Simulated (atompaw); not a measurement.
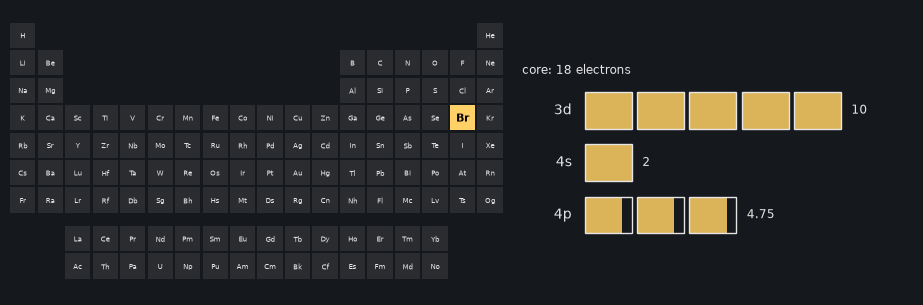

**Figure 1.** Left, the place of bromine in the periodic table; right, the valence shells of the reference configuration: a box for each of the 2l + 1 orbitals, shaded by the share of the shell that is filled, with the electron count at the right.

Pseudopotential generation, with input and output: Br

System: bromine (Br, Z = 35), core [Ar], reference valence 3d10 4s2 4p4.75 (an ion of charge +0.25), valence charge 17.
Method: PAW (atompaw) potential, LDA (PW92), scalar-relativistic, made with atompaw 4.2.0.5.

### Input
```
Br 35
LDA-PW scalarrelativistic loggrid 1500 logderivrange -7 5 301
4 4 3 0 0 0
4 1 4.75
0 0 0
c
c
c
v
c
c
v
v
2
1.70 1.55 1.25 1.40
y
1.2
n
y
0.05
n
y
-4.8
n
bloechl sinc
bessel
```

The lines that ask for output files, and the closing END, are left off the end of the input.

Launched with:
```bash
atompaw < Br.input > Br.log
```

### Output
```
 Completed calculations for Br (AE)

 Exchange-correlation type: LDA, Perdew-Wang correlation

 Radial integration grid is logarithmic
 r0 =   2.4221331E-04 h =   8.4774659E-03   n =      1500 rmax =   8.0000000E+01

 Scalar relativistic calculation

 AEatom converged in  29 iterations
   nz     =  35.00
   delta  =       3.795727399339E-15

 All Electron Orbital energies:
  n  l      occupancy      energy
  1  0      2.0000000E+00 -9.7742744E+02
  2  0      2.0000000E+00 -1.2738617E+02
  3  0      2.0000000E+00 -1.7626355E+01
  4  0      2.0000000E+00 -1.6724196E+00
  2  1      6.0000000E+00 -1.1248873E+02
  3  1      6.0000000E+00 -1.2923405E+01
  4  1      4.7500000E+00 -7.5572829E-01
  3  2      1.0000000E+01 -5.1169582E+00

 Total energy
   Total                    :    -5206.06335623578343

 ---
 Completed calculations for Br (SC)

 Exchange-correlation type: LDA, Perdew-Wang correlation

 Radial integration grid is logarithmic
 r0 =   2.4221331E-04 h =   8.4774659E-03   n =      1500 rmax =   8.0000000E+01

 Scalar relativistic calculation

 SCatom converged in   4 iterations
   nz     =  35.00
   delta  =       2.962027057143E-17

 Valence Electron Orbital energies:
  n  l      occupancy      energy
   4  0      2.0000000E+00 -1.6724196E+00
   4  1      4.7500000E+00 -7.5572829E-01
   3  2      1.0000000E+01 -5.1169582E+00

 Total energy
   Total                    :    -5206.06335625230531
   Valence                  :     -444.10691506076057

 PAW parameters:
       lmax =            2
         rc =    1.7042378751647311
        irc =         1046
   rc_shape =    1.5524774355637985
    rc_vloc =    1.2559327462541674
    rc_core =    1.4022887205950398
   Vloc: truncated form - Vps(r)=A.sin(qr)/r for r<rc
   Projector type: Bloechl + Gram-Schmidt ortho.
   Sinc^2 compensation charge shape zeroed at   1.5525E+00

 Number of basis functions     6
 No.   n  nodes  l      Energy         Cp coeff         Occ
  1    4    3    0   -0.1672420E+01 -0.1391225E+02  0.2000000E+01
  2  999    4    0    0.1200000E+01  0.9273834E+01  0.0000000E+00
  3    4    2    1   -0.7557283E+00 -0.1187981E+02  0.4750000E+01
  4  999    3    1    0.5000000E-01  0.2411496E+02  0.0000000E+00
  5    3    0    2   -0.5116958E+01  0.2854521E+02  0.1000000E+02
  6  999    1    2   -0.4800000E+01  0.3156172E+02  0.0000000E+00

 Eigenvalues of overlap operator (in the basis of projectors):
    1       -3.72866193E-02
    2        6.11417558E-03
    3        3.94600794E-01
    4        1.01669639E+00
    5        3.62108828E+00
    6        2.97827482E+01

The overlap operator has at least one negative eigenvalue!
It might be not positive definite...
Program is stopping.
This probably means that your projectors are too similar
or that your PAW basis is incomplete.
Advice: try to change your input parameters (f.i. : reference energies).
```

### What the run reported

- outcome: ended with an error
- hardware: 1 CPU thread, shared host
- wall time: 2.1 s

### What went wrong

The generator stopped with the message “atompaw: The overlap operator has at least one negative eigenvalue!”. In words: the overlap operator built from these waves and projectors is not positive definite.
